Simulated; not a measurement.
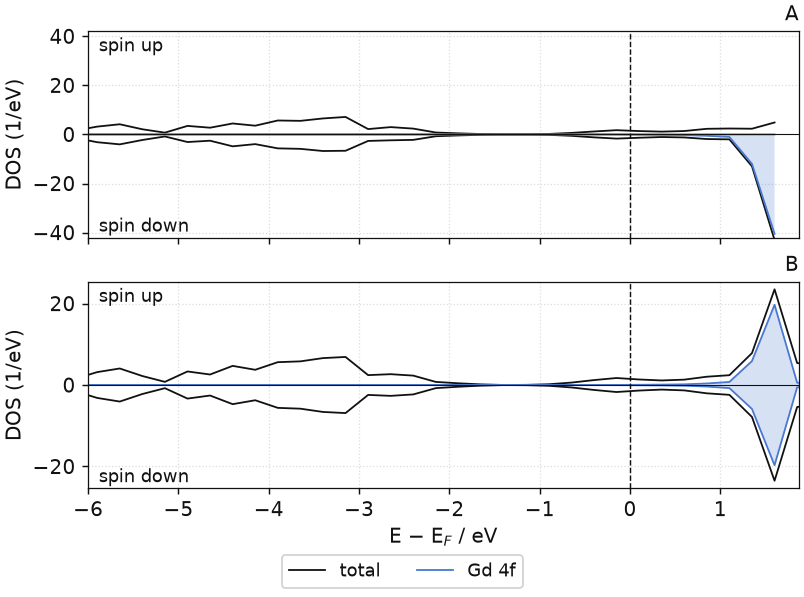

Spin-resolved densities of states of GdSO₃, space group R-3c, 10 atoms in the cell, a structure borrowed from another compound, in two magnetic states on the same cell (spin down negative; each from its own Fermi level). Level of theory: DFT with PBE, PAW plane waves, Ueff = 6.91 eV on Gd f, spin-polarised, 4×4×4 k mesh, 420 eV cutoff, Fermi-Dirac smearing of 0.1 eV.

Which panel is which state: ferromagnetic and antiferromagnetic?

Answer. A is ferromagnetic (net moment 14.0 μB, local moments 14.4 μB in all, metal); B is antiferromagnetic (net moment 0.0 μB, local moments 14.3 μB in all, metal). Unequal spin channels mark a net moment; equal ones mean that moments cancel or are absent.

Which of these states is lowest in energy?

Answer. The two lowest lie within 1 meV an atom, the ferromagnetic one lower, which is too close to call at this level.

The structure was built from a prototype or by substitution, so it need not be a known phase. The atoms aren't at rest in this cell (largest force 0.8 eV/Å), so the relaxed material can differ. Spin-orbit coupling is left out, which matters for Gd.

Cost: of two timed runs behind this (inputs of 10 atoms), the shorter took 64 s of wall time and the longer 65 s, on 2 threads (processor not recorded). The program was a development build.
